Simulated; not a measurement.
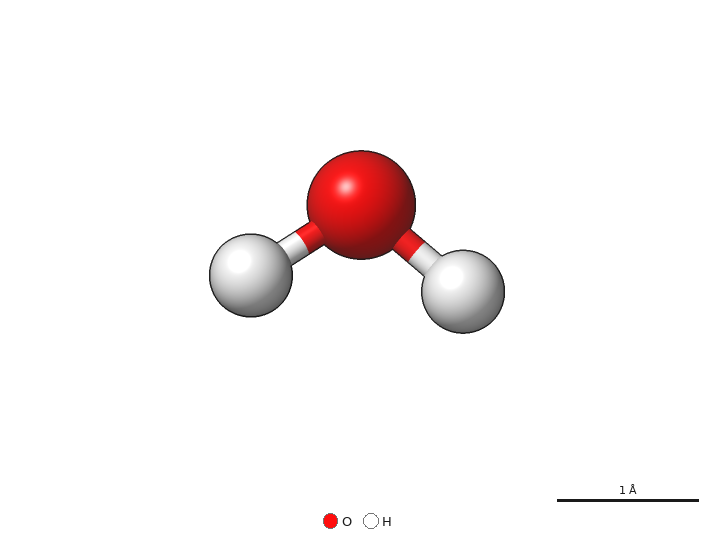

Every bond is drawn as one stick, whatever its order.

The geometry was computed by an optimisation with PBE0-D4/def2-TZVP.

Give the formula.

Answer. H2O, 3 atoms: 2 hydrogen and 1 oxygen.

What is the point group of this geometry?

Answer. C2v.

Count the bonded pairs by element.

Answer. 2 O–H. Sticks follow a distance rule.

Timing: the PBE0-D4/def2-TZVP relaxation behind this (3 atoms in its input) took 0.8 s on 4 threads of Arm Neoverse V1. The host was shared, and the program was a development build.
